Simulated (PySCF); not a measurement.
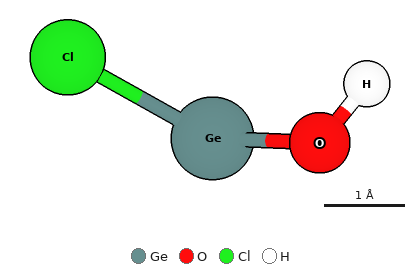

**Figure 1.** The structure (ball-and-stick view, seen at a tilt). Sticks mark near contacts. Bond lengths as drawn: Cl–Ge 2.18 Å, Ge–O 1.80 Å and H–O 0.97 Å.

Run report: GeHClO, EPR calculation

- system: GeHClO, multiplicity 3, SMILES [OH][Ge][Cl]
- method: UKS BHandHLYP, IGLO-III on Cl O, def2-TZVP-core on Ge, pcH-1 on H, non-relativistic, mean-field spin-orbit, GIAO (PySCF 2.14.0)

Input:
```
{"job": {"kind": "epr", "xc": "BHandHLYP"}, "charge": 0, "multiplicity": 3}
Ge     0.433201     0.770371    -0.094991
O     -1.093158     0.004096     0.459425
Cl     2.250300    -0.438632    -0.073590
H     -1.562541    -0.365967    -0.301051
```

The first line tells a small driver script what to run in PySCF; the rest is the geometry in Å.

Run on 1 CPU thread, shared host.

Launch command:
```bash
OMP_NUM_THREADS=1 python <driver script> task.json out
```

What the program printed:
```
UKS, coarse grid
  cycle   1  E = -2612.85767370  |g| = 1.16e+00
  cycle   2  E = -2612.72131526  |g| = 9.74e-01
  cycle   3  E = -2612.95082240  |g| = 3.65e-01
  cycle   4  E = -2612.99321006  |g| = 7.96e-02
  cycle   5  E = -2612.99471747  |g| = 1.90e-02
  cycle   6  E = -2612.99488387  |g| = 3.29e-03
  cycle   7  E = -2612.99489941  |g| = 1.14e-03
  cycle   8  E = -2612.99490208  |g| = 6.08e-04
UKS, final grid
  cycle   1  E = -2612.99492364  |g| = 4.48e-04
  cycle   2  E = -2612.99492383  |g| = 5.19e-04
  cycle   3  E = -2612.99492396  |g| = 1.52e-04
  cycle   4  E = -2612.99492403  |g| = 1.05e-04
  cycle   5  E = -2612.99492405  |g| = 2.87e-05
  cycle   6  E = -2612.99492405  |g| = 1.13e-05
E = -2612.99492405 Eh   <S^2> = 2.0089 (exact 2.0000)
g shifts (ppm)      1          2          3
  rmc          -222       -222       -222
  gc             43         27         -5
  oz_so      -21871      -3977       4639
  total      -22051      -4172       4412
hyperfine (MHz)  atom isotope    a_iso     a_fc   dipolar eigenvalues
    0  73Ge    -314.10    -318.64    -38.71      6.46     32.25
    1   17O     -29.79     -29.39    -34.29     12.95     21.34
    2  35Cl      18.89      17.26    -29.82     -9.91     39.73
    3    1H      11.53      11.49    -11.85     -3.03     14.88
zero-field splitting (cm-1)  D = 4.9096  E = 1.4262  (spin-spin -0.1618, spin-orbit 5.0697)
```

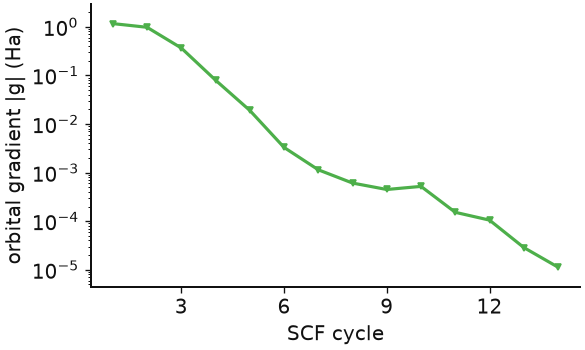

**Figure 2.** Convergence of the self-consistent field: orbital gradient |g| against the SCF cycle. All cycles printed in the log are drawn one after another.

Key numbers:

- outcome: converged
- total energy: −2612.994924 hartree
- ⟨S²⟩: 2.009
- isotropic g: 1.9950
- wall time: 1.7 min
- peak memory: 0.75 GiB

Hardware: one thread of Arm Neoverse N1. The machine was shared with other jobs.
